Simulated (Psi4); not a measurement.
## Run report: CH6SSi2, single-point calculation

System: CH6SSi2.
Method: HF/def2-TZVPP, RHF (Psi4 1.11).

The geometry comes from this level: PBE0-D4/def2-TZVP.

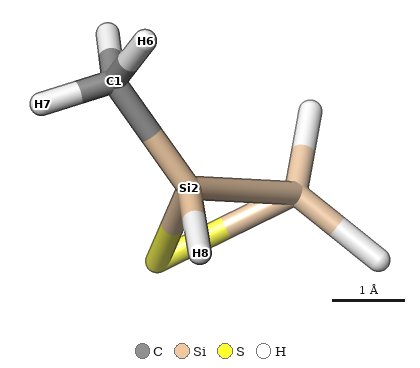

**Figure 1.** The structure as given in the input (stick view, seen at a tilt; atoms are numbered from 1 in the order of the input).

Results in brief:

| quantity | value |
| --- | --- |
| outcome | converged |
| total energy | −1016.842130 hartree |
| basis functions | 241 |
| HOMO | −9.29 eV |
| LUMO | 2.93 eV |
| dipole moment | 2.31 D |
| hardware | 1 thread of Intel Xeon (Sapphire Rapids), 16 GiB of memory available, shared host |
| wall time | 4.2 s |
| peak memory | 0.51 GiB |

Input file (ch6ssi2.py):
```python
import psi4

psi4.set_memory(1600000000)
psi4.set_num_threads(1)
psi4.core.set_output_file('run.log', False)

molecule = psi4.geometry("""
0 1
C     -1.338900     0.779600    -0.768600
Si    -0.420200    -0.492300     0.235000
Si     1.740100    -0.316300     0.822400
S      1.114600    -1.600900    -0.791700
H     -0.641000     1.400600    -1.332000
H     -1.933200     1.422000    -0.113800
H     -2.015100     0.289100    -1.473100
H     -1.336300    -1.346400     1.031600
H      2.330900    -1.018700     1.986900
H      2.582200     0.832000     0.406300
symmetry c1
""")

options = {'basis': 'def2-TZVPP', 'scf_type': 'df', 'guess': 'huckel'}
psi4.set_options(options)

e, wfn = psi4.energy("hf", molecule=molecule, return_wfn=True)
print(f'total energy {e:.8f} hartree = {e * 27.211386:.5f} eV')
```

Launched with:
```bash
python ch6ssi2.py
```

What the program printed:
```
=> Loading Basis Set <=

    Name: DEF2-TZVPP
    Role: ORBITAL
    Keyword: BASIS

         ---------------------------------------------------------
                                   SCF
                              RHF Reference
                        1 Threads,   1525 MiB Core
         ---------------------------------------------------------

  ==> Geometry <==

    Molecular point group: c1
    Full point group: C1

    Geometry (in Angstrom), charge = 0, multiplicity = 1:

       Center              X                  Y                   Z               Mass
    ------------   -----------------  -----------------  -----------------  -----------------
         C           -1.862388612663     1.372771406146    -0.726675800333    12.000000000000
         SI          -0.943688612663     0.100871406146     0.276924199667    27.976926534650
         SI           1.216611387337     0.276871406146     0.864324199667    27.976926534650
         S            0.591111387337    -1.007728593854    -0.749775800333    31.972071174400
         H           -1.164488612663     1.993771406146    -1.290075800333     1.007825032230
         H           -2.456688612663     2.015171406146    -0.071875800333     1.007825032230
         H           -2.538588612663     0.882271406146    -1.431175800333     1.007825032230
         H           -1.859788612663    -0.753228593854     1.073524199667     1.007825032230
         H            1.807411387337    -0.425528593854     2.028824199667     1.007825032230
         H            2.058711387337     1.425171406146     0.448224199667     1.007825032230

  Running in c1 symmetry.

  Rotational constants: A =      0.17361  B =      0.08676  C =      0.06785 [cm^-1]
  Rotational constants: A =   5204.70777  B =   2601.13395  C =   2034.09544 [MHz]
  Nuclear repulsion =  272.095326217131799

  Charge       = 0
  Multiplicity = 1
  Electrons    = 56
  Nalpha       = 28
  Nbeta        = 28

  ==> Algorithm <==

  SCF Algorithm Type is DF.
  DIIS enabled.
  MOM disabled.
  Fractional occupation disabled.
  Guess Type is HUCKEL.
  Energy threshold   = 1.00e-06
  Density threshold  = 1.00e-06
  Integral threshold = 1.00e-12

  ==> Primary Basis <==

  Basis Set: DEF2-TZVPP
    Blend: DEF2-TZVPP
    Number of shells: 89
    Number of basis functions: 241
    Number of Cartesian functions: 270
    Spherical Harmonics?: true
    Max angular momentum: 3

   => Loading Basis Set <=

    Name: (DEF2-TZVPP AUX)
    Role: JKFIT
    Keyword: DF_BASIS_SCF

  ==> Integral Setup <==

  DFHelper Memory: AOs need 0.241 GiB; user supplied 1.118 GiB.
  SCF_SUBTYPE=INCORE selected. In-core MEM_DF algorithm will be used.
  Using in-core AOs.

  ==> MemDFJK: Density-Fitted J/K Matrices <==

    J tasked:                   Yes
    K tasked:                   Yes
    wK tasked:                   No
    Memory [MiB]:              1144
    Algorithm:                 Core
    Schwarz Cutoff:           1E-12
    Mask sparsity (%):       7.6720
    Fitting Condition:        1E-10

   => Auxiliary Basis Set <=

  Basis Set: (DEF2-TZVPP AUX)
    Blend: DEF2-UNIVERSAL-JKFIT
    Number of shells: 175
    Number of basis functions: 567
    Number of Cartesian functions: 674
    Spherical Harmonics?: true
    Max angular momentum: 4

  Minimum eigenvalue in the overlap matrix is 4.4913885798E-04.
  Reciprocal condition number of the overlap matrix is 6.0592200634E-05.
    Using symmetric orthogonalization.

  ==> Pre-Iterations <==

   -------------------------------------------------------
    Irrep   Nso     Nmo     Nalpha   Nbeta   Ndocc  Nsocc
   -------------------------------------------------------
     A        241     241      28      28      28       0
   -------------------------------------------------------
    Total     241     241      28      28      28       0
   -------------------------------------------------------

  ==> Iterations <==

                           Total Energy        Delta E     RMS |[F,P]|

   @DF-RHF iter   1: -1015.61390854517276   -1.01561e+03   7.37523e-03 DIIS/ADIIS
   @DF-RHF iter   2: -1016.65790363343012   -1.04400e+00   2.52045e-03 DIIS/ADIIS
   @DF-RHF iter   3: -1016.82132120913082   -1.63418e-01   7.80473e-04 DIIS/ADIIS
   @DF-RHF iter   4: -1016.84076838817691   -1.94472e-02   1.38627e-04 DIIS/ADIIS
   @DF-RHF iter   5: -1016.84195801790406   -1.18963e-03   4.59032e-05 DIIS
   @DF-RHF iter   6: -1016.84211918297842   -1.61165e-04   1.06244e-05 DIIS
   @DF-RHF iter   7: -1016.84212913763770   -9.95466e-06   3.22370e-06 DIIS
   @DF-RHF iter   8: -1016.84213030425792   -1.16662e-06   1.00252e-06 DIIS
   @DF-RHF iter   9: -1016.84213043581030   -1.31552e-07   3.49892e-07 DIIS
  Energy and wave function converged.

  ==> Post-Iterations <==

    Orbital Energies [Eh]
    ---------------------

    Doubly Occupied:

       1A    -91.924198     2A    -68.792684     3A    -68.792650
       4A    -11.222691     5A     -8.931029     6A     -6.611965
       7A     -6.611356     8A     -6.610912     9A     -6.141338
      10A     -6.141061    11A     -4.248093    12A     -4.247838
      13A     -4.247796    14A     -4.246880    15A     -4.246799
      16A     -4.246537    17A     -0.976937    18A     -0.943846
      19A     -0.691988    20A     -0.651525    21A     -0.577474
      22A     -0.572730    23A     -0.510827    24A     -0.494753
      25A     -0.474108    26A     -0.424012    27A     -0.363769
      28A     -0.341255

    Virtual:

      29A      0.107656    30A      0.113973    31A      0.120450
      32A      0.141174    33A      0.149830    34A      0.161886
      35A      0.201461    36A      0.204357    37A      0.223161
      38A      0.230023    39A      0.249529    40A      0.263831
      41A      0.269759    42A      0.272916    43A      0.305275
      44A      0.313204    45A      0.324054    46A      0.336142
      47A      0.343395    48A      0.351311    49A      0.369152
      50A      0.402711    51A      0.428368    52A      0.443461
      53A      0.449751    54A      0.461109    55A      0.496397
      56A      0.513501    57A      0.525021    58A      0.549486
      59A      0.552351    60A      0.566685    61A      0.610572
      62A      0.620148    63A      0.650691    64A      0.673137
      65A      0.685119    66A      0.708758    67A      0.717447
      68A      0.731274    69A      0.747635    70A      0.750701
      71A      0.785997    72A      0.791184    73A      0.813246
      74A      0.904540    75A      0.937457    76A      0.964793
      77A      0.994219    78A      1.014709    79A      1.029079
      80A      1.039056    81A      1.043704    82A      1.058700
      83A      1.075645    84A      1.101521    85A      1.107865
      86A      1.116123    87A      1.141887    88A      1.170735
      89A      1.180477    90A      1.181783    91A      1.228201
      92A      1.239370    93A      1.265884    94A      1.278901
      95A      1.285905    96A      1.301240    97A      1.328835
      98A      1.341899    99A      1.361497   100A      1.374663
     101A      1.390909   102A      1.427118   103A      1.450053
     104A      1.456293   105A      1.477260   106A      1.511871
     107A      1.520390   108A      1.531644   109A      1.559382
     110A      1.572097   111A      1.595217   112A      1.614098
     113A      1.640632   114A      1.658987   115A      1.673318
     116A      1.694176   117A      1.706123   118A      1.728716
     119A      1.740247   120A      1.763553   121A      1.781055
     122A      1.807624   123A      1.824689   124A      1.834726
     125A      1.856884   126A      1.876038   127A      1.910926
     128A      1.915033   129A      1.931681   130A      1.968841
     131A      2.039705   132A      2.051356   133A      2.077619
     134A      2.083803   135A      2.153100   136A      2.177634
     137A      2.217237   138A      2.276774   139A      2.297754
     140A      2.323290   141A      2.391056   142A      2.407999
     143A      2.475565   144A      2.565671   145A      2.614693
     146A      2.812586   147A      2.836044   148A      2.845417
     149A      2.889604   150A      2.961257   151A      3.081003
     152A      3.114496   153A      3.130354   154A      3.206255
     155A      3.233901   156A      3.262906   157A      3.278648
     158A      3.291694   159A      3.339766   160A      3.418919
     161A      3.468416   162A      3.509889   163A      3.580864
     164A      3.597464   165A      3.608218   166A      3.639418
     167A      3.669358   168A      3.688499   169A      3.729273
     170A      3.754872   171A      3.766044   172A      3.802378
     173A      3.813950   174A      3.831022   175A      3.863392
     176A      3.868491   177A      3.912806   178A      3.968462
     179A      4.009448   180A      4.119272   181A      4.122821
     182A      4.132154   183A      4.153711   184A      4.168786
     185A      4.185944   186A      4.220170   187A      4.242448
     188A      4.254489   189A      4.289654   190A      4.305326
     191A      4.336685   192A      4.386762   193A      4.392522
     194A      4.422504   195A      4.423706   196A      4.432566
     197A      4.550558   198A      4.557849   199A      4.774991
     200A      4.816466   201A      4.839284   202A      4.848370
     203A      4.863670   204A      4.886721   205A      4.913823
     206A      4.968455   207A      4.980683   208A      4.986941
     209A      5.061326   210A      5.335970   211A      5.368929
     212A      5.421254   213A      5.431800   214A      5.440077
     215A      5.453639   216A      5.478903   217A      5.531540
     218A      5.573779   219A      5.637110   220A      5.675699
     221A      5.708053   222A      5.977641   223A      5.985004
     224A      6.749117   225A      6.809244   226A      7.224582
     227A      7.250099   228A      7.258378   229A      7.304982
     230A      7.321324   231A      7.358952   232A      7.389293
     233A      7.448494   234A      7.500101   235A      9.646898
     236A      9.847762   237A     10.083646   238A     12.113432
     239A     12.518223   240A     19.432641   241A     24.503127

    Final Occupation by Irrep:
              A
    DOCC [    28 ]
    NA   [    28 ]
    NB   [    28 ]

  @DF-RHF Final Energy: -1016.84213043581030

   => Energetics <=

    Nuclear Repulsion Energy =            272.0953262171317988
    One-Electron Energy =               -1949.3009552130779412
    Two-Electron Energy =                 660.3634985601358949
    Total Energy =                      -1016.8421304358103043

Computation Completed

Properties will be evaluated at   0.000000,   0.000000,   0.000000 [a0]

Properties computed using the SCF density matrix

 Multipole Moments:

 ------------------------------------------------------------------------------------
     Multipole            Electronic (a.u.)      Nuclear  (a.u.)        Total (a.u.)
 ------------------------------------------------------------------------------------

 L = 1.  Multiply by 2.5417464519 to convert [e a0] to [Debye]
 Dipole X            :          3.4213660           -3.8721666           -0.4508006
 Dipole Y            :         -4.0906061            4.7980123            0.7074062
 Dipole Z            :         -0.3614563            0.7151766            0.3537203
 Magnitude           :                                                    0.9103641

 ------------------------------------------------------------------------------------

	total time  =          3 seconds =       0.05 minutes
```

Standard output:
```
total energy -1016.84213044 hartree = -27669.68371 eV
```

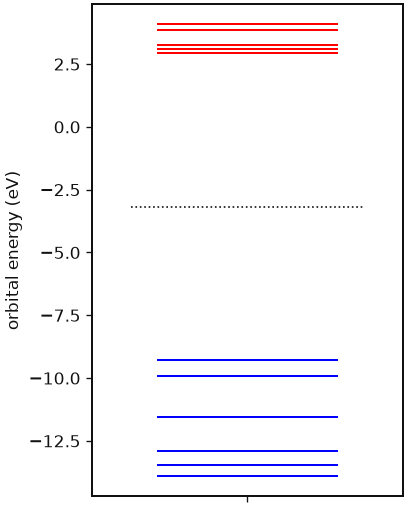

**Figure 2.** Orbital energies near the frontier; the dotted line parts filled from empty levels, and levels within 0.02 eV of each other stand side by side. Highest filled −9.29 eV, lowest empty 2.93 eV, 12.22 eV apart.
